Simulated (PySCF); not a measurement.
# SiN (doublet): what the fields show

```yaml
atoms:
  - { symbol: Si, position_ang: [0.0000, 0.0000, -0.5257] }
  - { symbol: N, position_ang: [0.0000, 0.0000, 1.0503] }
```

The calculation used PBE0/aug-pcseg-1, non-relativistic, at a bond length of 1.576 Å (PySCF 2.14.0).

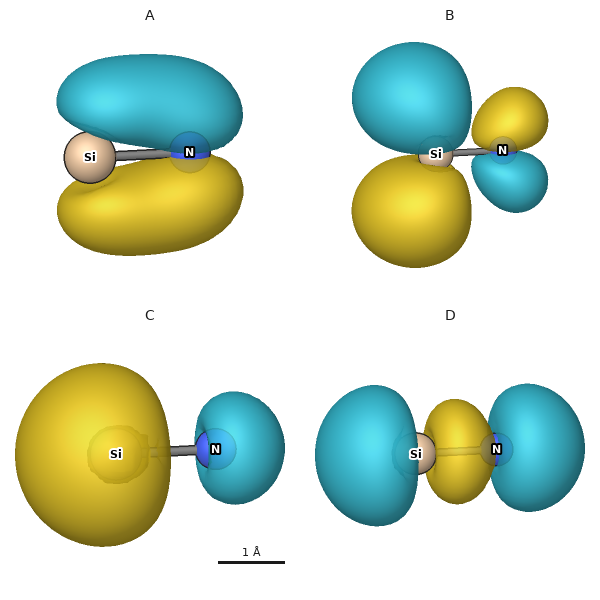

Figure 1. Four frontier β-spin orbitals, each drawn at the value that holds 80 % of its norm (yellow and cyan are the two phases), in no order; of a degenerate pair one member is drawn.

Label each orbital by symmetry, say whether it is occupied, and order them by energy.

Orbital C: σ, occupied in this spin, −10.68 eV; mainly on Si (80 %).
Orbital A: π, occupied in this spin, −7.99 eV; bonding, with no node between the atoms.
Orbital D: σ, empty in this spin, −4.80 eV; shared between the atoms (Si 35 %, N 65 %).
Orbital B: π, empty in this spin, −1.58 eV; mainly on Si (80 %).

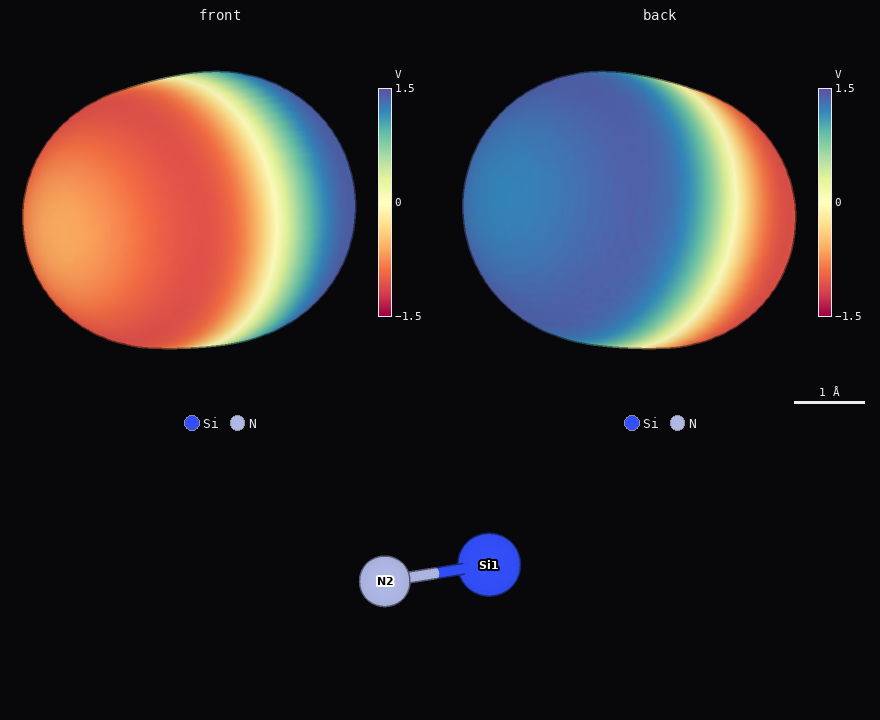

Figure 2. The electrostatic potential painted on the density surface at 0.002 e/bohr³, seen from the front and from behind; red is negative and blue positive. The bare structure is drawn below in the same view.

Where is the surface potential most negative and most positive?

The most negative region (about −1.1 V) lies over N2, the most positive (about +1.4 V) over Si1. N2 is a likely acceptor of a hydrogen bond.
